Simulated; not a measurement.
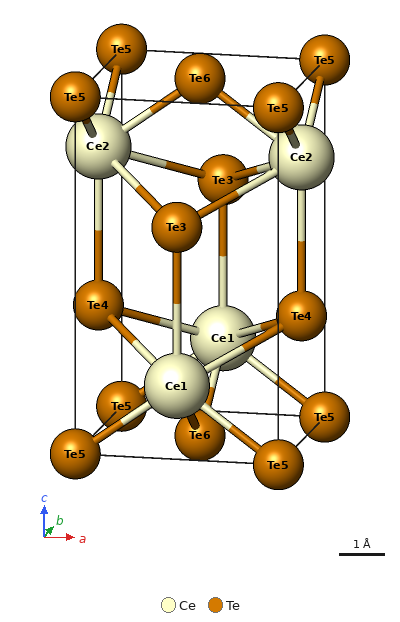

Figure 1. The input geometry (ball-and-stick view of the cell of the calculation, seen slightly off an axis; atoms are numbered from 1 in the order of the input). An atom can appear more than once, as a periodic image.

Run report: CeTe$_{2}$, single-point calculation

The run: single-point calculation of CeTe$_{2}$ (P4/nmm, 6 atoms in the cell). Method and program: DFT PBE, scalar-relativistic, plane waves, PAW, no spin polarisation.

Figures and captions count atoms from 1; the log counts them from 0 in places.

Input file
```yaml
crystal:
  lattice:
    - [4.7279371651, 0.0, 0.0]
    - [0.0, 4.7279371651, 0.0]
    - [0.0, 0.0, 8.3354337465]
  atoms:
    - { symbol: Ce, position: [0.5, 0.0, 0.2058] }
    - { symbol: Ce, position: [0.0, 0.5, 0.7942] }
    - { symbol: Te, position: [0.5, 0.0, 0.6497] }
    - { symbol: Te, position: [0.0, 0.5, 0.3503] }
    - { symbol: Te, position: [0.0, 0.0, 0.0] }
    - { symbol: Te, position: [0.5, 0.5, 0.0] }
basis:
  ecutwfc: 420
  ecutrho_ratio: 4
kpoints:
  mp_grid: { grid: [6, 6, 4] }
hamiltonian:
  xc: pbe
scf:
  occupations: { method: gaussian, width: 0.05 }
output:
  forces: true
  stress: true
  eigenvalues: true
```

Launch command:
```bash
dft run input.yaml --threads 8 --pin off --max-ram 12288MiB --backend cpu --events-out ev --progress --plain --runs-dir out
```

Log
```
band count auto-derived: 63 (N_el = 88.0; filled up to band 44; 53 by the electrons, moments and atoms)
Engine: dft, aarch64-unknown-linux-gnu
Pseudopotentials: kind: paw
Pseudopotential: Ce, paw, valence charge 12, recommended cutoff 420 eV (normal), Ce.paw
Pseudopotential: Te, paw, valence charge 16, recommended cutoff 420 eV (normal), Te.paw
Functional definition: PBE
  parameter kappa = 0.804
  parameter beta = 0.06672455060314922
  exchange = pbe_x(kappa = kappa, mu = beta*pi^2/3)
  correlation = pbe_c(beta = beta)
Crystal: 6 atoms, lattice volume = 186.325 Å³
Basis set: ecut = 420 eV, 3635 PW (Γ), exchange–correlation on 64×64×120 points (8 copies of the dense FFT grid, shifted against one another)
Bands: 63, of which v1, the nominal top of the filled ones, is band 44 counted from 1 (43 counted from 0)
Symmetry: 16 space group operations
Space group: P4/nmm (ITA 129), of the structure as read, at distance tolerance 5.7e-5 Å
k-points: 30 of 144
Non-local potential: Ce, projectors of the file, l = 0: 3, l = 1: 2, l = 2: 2, l = 3: 3
Non-local potential: Te, projectors of the file, l = 0: 2, l = 1: 2, l = 2: 2, l = 3: 2
PAW form: soft (Blöchl's): semilocal exchange-correlation on the pseudo side does not see the compensation charge
PAW one-centre angular grid: Ce, 590 points (default); XC on 64 Gauss nodes
PAW one-centre angular grid: Te, 590 points (default); XC on 64 Gauss nodes
Initial density: superposition of atomic densities (neutral atoms: chi_scale 0, normalization atom), corrected by the library's trained network
Initial wavefunctions: pseudopotential atomic-orbital guess
Functional: x = pbe(κ = 0.804, μ = 0.2195149727645171), c = pbe(β = 0.06672455060314922)
SCF iter   1: F=—  HF=-41076.016775 eV  |F-HF|=—  |Δ(HF+E_count)|=         —  Δρ=9.01e-3  dr2=8.92e-2  ethr=1.77e-3  ⟨swp⟩=6.3  Hψ=7534  notcnv=0  defer=2
preconditioner: auto → LDOS  [metal: Δε(μ)=0.037 eV  Ē_g=8.977 eV  σ=0.050 eV  W_gap=0.38  n_scr=38 (ndim 8)  ℏωp=18.0 eV  f_vac=0.011  D(μ)=2.32/eV (n_scr^D=6)  β→1.0]
SCF iter   2: F=—  HF=-41076.096112 eV  |F-HF|=—  |Δ(HF+E_count)|=   7.93e-2  Δρ=1.49e-2  dr2=7.48e-1  ethr=1.01e-4  ⟨swp⟩=2.6  Hψ=3965  notcnv=0  defer=143
preconditioner: auto → Kerker (q_TF=auto, 2.408 Å⁻¹)  [metal: Δε(μ)=0.044 eV  Ē_g=5.219 eV  σ=0.050 eV  W_gap=0.39  n_scr=38 (ndim 8)  ℏωp=15.4 eV  f_vac=0.009  D(μ)=6.97/eV (n_scr^D=46)  β→0.5]
SCF iter   3: F=—  HF=-41076.072077 eV  |F-HF|=—  |Δ(HF+E_count)|=   2.40e-2  Δρ=1.34e-2  dr2=4.16e-1  ethr=1.01e-4  ⟨swp⟩=3.0  Hψ=3105  notcnv=0  defer=143
SCF iter   4: F=—  HF=-41076.056115 eV  |F-HF|=—  |Δ(HF+E_count)|=   1.60e-2  Δρ=7.63e-3  dr2=1.26e-1  ethr=1.01e-4  ⟨swp⟩=2.0  Hψ=2253  notcnv=0  defer=143
SCF iter   5: F=—  HF=-41076.051978 eV  |F-HF|=—  |Δ(HF+E_count)|=   4.14e-3  Δρ=7.21e-4  dr2=1.73e-3  ethr=1.01e-4  ⟨swp⟩=2.0  Hψ=2137  notcnv=0  defer=143
SCF iter   6: F=—  HF=-41076.052069 eV  |F-HF|=—  |Δ(HF+E_count)|=   9.14e-5  Δρ=3.27e-4  dr2=4.61e-4  ethr=1.97e-6  ⟨swp⟩=1.9  Hψ=1991  notcnv=0  defer=143
SCF iter   7: F=—  HF=-41076.052041 eV  |F-HF|=—  |Δ(HF+E_count)|=   2.79e-5  Δρ=6.69e-5  dr2=3.07e-5  ethr=5.24e-7  ⟨swp⟩=2.0  Hψ=1899  notcnv=0  defer=143
SCF iter   8: F=—  HF=-41076.051927 eV  |F-HF|=—  |Δ(HF+E_count)|=   1.14e-4  Δρ=4.66e-5  dr2=4.90e-6  ethr=3.48e-8  ⟨swp⟩=2.0  Hψ=2395  notcnv=0  defer=143
SCF iter   9: F=—  HF=-41076.051927 eV  |F-HF|=—  |Δ(HF+E_count)|=   1.66e-7  Δρ=1.29e-5  dr2=3.57e-7  ethr=5.56e-9  ⟨swp⟩=2.1  Hψ=2167  notcnv=0  defer=143
SCF iter  10: F=-41076.051927 eV  HF=-41076.051927 eV  |F-HF|=2.55e-8  |Δ(HF+E_count)|=   8.77e-8  Δρ=3.83e-6  dr2=3.92e-8  ethr=1.14e-10  ⟨swp⟩=10.4  Hψ=9474  notcnv=0
SCF 1 converged in 10 iterations: F = -41076.051927 eV  dr2 = 3.92e-8
  greatest PAW one-centre occupation: 0.998 electrons in one spin orbital (limit 2), on the Te atom at site 5 (counted from 0), in its partial waves of l = 2
```

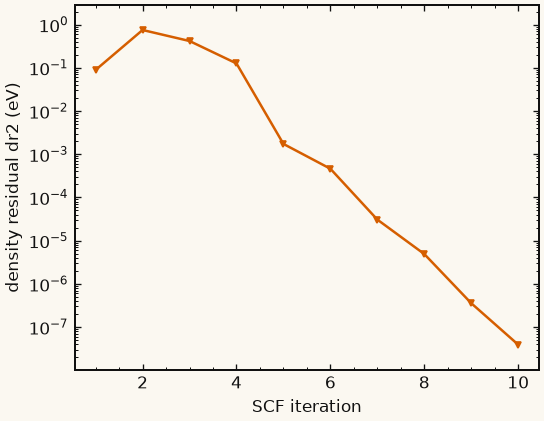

Figure 2. Convergence of the self-consistent field: density residual dr2 against the SCF iteration. The residual comes down, with one marked jump up, by a factor of about 8, at step 2.

```
SCF converged after 10 iterations
Free energy (F): -41076.051927 eV
Harris-Foulkes:  -41076.051927 eV  (|F-HF|=2.55e-8)
Internal energy: -41076.048262 eV  (E = F + TS)
E sigma→0 (E₀):  -41076.050095 eV
Entropy (-TS):   -0.003664 eV (-0.611 meV/atom)
Fermi energy:    11.034338 eV
--- Per-component energies (eV) ---
  E_band       = -987.154286
  E_kinetic    = 1474.329411
  E_local      = -6408.420163  (includes V_loc(G=0)·N_el)
  E_nonlocal   = -1323.199252
  E_hartree    = 3819.863582
  E_xc         = -948.468699
  E_vxc        = -918.681314  (∫ρ·V_xc dr)
  E_paw        = -29607.991116  (= ΣΔE_a)
  E_vpaw       = -1450.909049  (= ΣTr[D̂ρ^β])
  E_aug_tail   = -0.000796  (compensation charges beyond the density's cutoff)
  E_ewald      = -8082.161230
  E_smearing   = -0.003664  (= −TS)
  E_closure    = 0.000000  (closes the sum)
  Σ components = -41076.051927   (vs F -41076.051927, Δ=0.00e0)
--- Forces (eV/Å), atoms counted from 1 ---
  atom   1  Ce     0.00000000     0.00000000     3.68424756
  atom   2  Ce     0.00000000     0.00000000    -3.68424756
  atom   3  Te     0.00000000     0.00000000    -0.55649730
  atom   4  Te     0.00000000     0.00000000     0.55649730
  atom   5  Te     0.00000000     0.00000000     0.00000000
  atom   6  Te     0.00000000     0.00000000    -0.00000000
  max |Σ_I F_I| component: 5.20e-18 eV/Å
--- Stress (GPa, compression-positive) ---
        5.130984       0.000000       0.000000
        0.000000       5.130984       0.000000
        0.000000       0.000000       7.287321
  P = ⅓ Tr σ = 5.8498 GPa (58.498 kbar)
--- Band table (eV; the first three rows and the last of 30) ---
  k-point 0: bands = ["-25.9729", "-25.9625", "-25.9366", "-25.9225", "-25.9225", "-25.9116", "-25.9116", "-25.9023", "-25.9013", "-25.8796", "-25.0591", "-25.0580", "-25.0553", "-25.0550", "-25.0545", "-25.0544", "-25.0536", "-25.0536", "-25.0524", "-25.0524", "-23.8798", "-23.8510", "-7.1281", "-6.7911", "-6.7911", "-6.7462", "-6.7134", "-6.7134", "-1.3734", "0.5658", "0.8551", "0.9082", "6.3060", "6.3060", "6.7501", "7.5755", "8.6747", "9.3212", "9.3212", "9.4148", "9.4148", "11.0401", "11.0768", "11.0768", "11.1120", "11.1408", "11.1820", "11.1845", "11.1943", "11.1943", "11.2293", "11.3654", "11.3654", "11.4065", "11.4065", "11.5094", "11.5852", "11.5852", "12.1856", "12.3308", "12.8133", "12.9517", "12.9735"]
  k-point 1: bands = ["-25.9729", "-25.9625", "-25.9366", "-25.9225", "-25.9225", "-25.9116", "-25.9116", "-25.9023", "-25.9013", "-25.8796", "-25.0591", "-25.0580", "-25.0553", "-25.0550", "-25.0545", "-25.0544", "-25.0536", "-25.0536", "-25.0524", "-25.0524", "-23.8796", "-23.8512", "-7.1234", "-6.7904", "-6.7904", "-6.7530", "-6.7141", "-6.7141", "-1.3308", "0.5593", "0.5659", "1.1712", "6.3055", "6.3055", "6.5533", "7.5687", "9.0337", "9.0337", "9.1141", "9.8376", "9.8376", "10.8888", "10.8888", "10.8889", "11.0407", "11.1415", "11.1853", "11.1864", "11.2266", "11.2548", "11.2548", "11.3439", "11.3439", "11.3951", "11.4238", "11.4238", "11.6287", "11.6287", "12.2051", "12.3131", "12.9463", "13.0811", "13.1129"]
  k-point 2: bands = ["-25.9729", "-25.9625", "-25.9366", "-25.9225", "-25.9225", "-25.9116", "-25.9116", "-25.9023", "-25.9013", "-25.8796", "-25.0591", "-25.0580", "-25.0553", "-25.0550", "-25.0545", "-25.0544", "-25.0536", "-25.0536", "-25.0524", "-25.0524", "-23.8794", "-23.8514", "-7.1185", "-6.7897", "-6.7897", "-6.7600", "-6.7148", "-6.7148", "-1.2847", "0.4086", "0.5660", "1.2860", "6.3051", "6.3051", "6.3918", "7.5620", "8.9161", "8.9161", "9.8899", "10.1840", "10.1840", "10.1857", "10.6469", "10.6469", "11.0413", "11.1421", "11.1842", "11.1907", "11.2240", "11.2995", "11.2995", "11.3047", "11.3047", "11.3218", "11.4352", "11.4352", "11.6704", "11.6704", "12.2259", "12.3880", "12.9178", "13.2392", "13.6986"]
  k-point 29: bands = ["-25.9478", "-25.9478", "-25.9387", "-25.9387", "-25.9364", "-25.9364", "-25.9101", "-25.9101", "-25.8843", "-25.8843", "-25.0594", "-25.0594", "-25.0545", "-25.0545", "-25.0542", "-25.0542", "-25.0538", "-25.0538", "-25.0523", "-25.0523", "-23.8468", "-23.8468", "-7.0699", "-7.0699", "-6.8236", "-6.8236", "-6.8200", "-6.8200", "-0.0285", "-0.0285", "0.9050", "0.9050", "5.5593", "5.5593", "7.8454", "7.8454", "8.8245", "8.8245", "9.4436", "9.4436", "9.9333", "9.9333", "10.2507", "10.2507", "11.1215", "11.1215", "11.1215", "11.1215", "11.1430", "11.1430", "11.2408", "11.2408", "11.3011", "11.3011", "11.3086", "11.3086", "11.9066", "11.9066", "13.4448", "13.4448", "13.5855", "13.5855", "15.0231"]
```

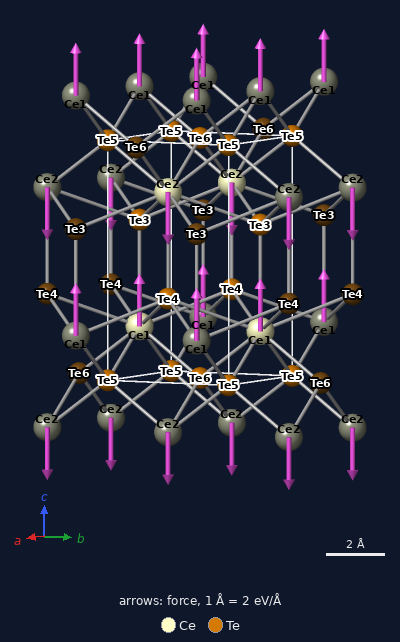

Figure 3. Forces on the atoms as pink arrows (ball-and-stick view of the cell of the calculation, seen at an oblique angle; neighbours outside the cell are drawn fainter; atoms are numbered from 1 in the order of the input). The largest act on Ce1, Ce2 (3.68 eV/Å). The geometry is not a stationary point of this energy.

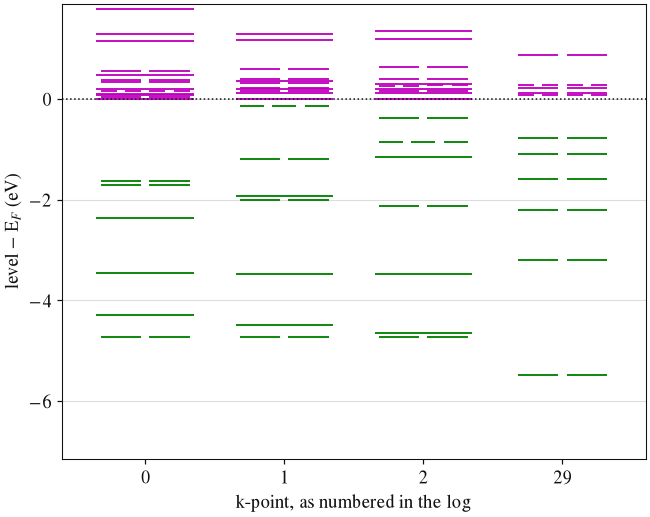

Figure 4. Kohn–Sham levels near the Fermi level (dotted) at the few k-points that the log prints; levels within 0.02 eV of each other stand side by side. The system is metallic on the full mesh.

Results in brief

```tsv
quantity	value
outcome	converged
space group (tolerance 0.01 Å)	P4/nmm (129)
electrons treated	88
free energy	−41076.0519 eV
Fermi energy	11.034 eV
gap on the k-point mesh	none (metallic)
pressure	5.85 GPa
largest force (length of the vector)	3.684 eV/Å
hardware	8 threads of Arm Neoverse V1, 24 GiB of memory available, shared host
wall time	3.8 s (CPU time 28 s)
peak memory	0.94 GiB
```

Remarks

The f shell of Ce is treated without spin polarisation, U or localised f states, so volume, moduli and energies can differ much from those of the real material. The cell is under a pressure of 5.8 GPa at this level, so it is not at its equilibrium volume.
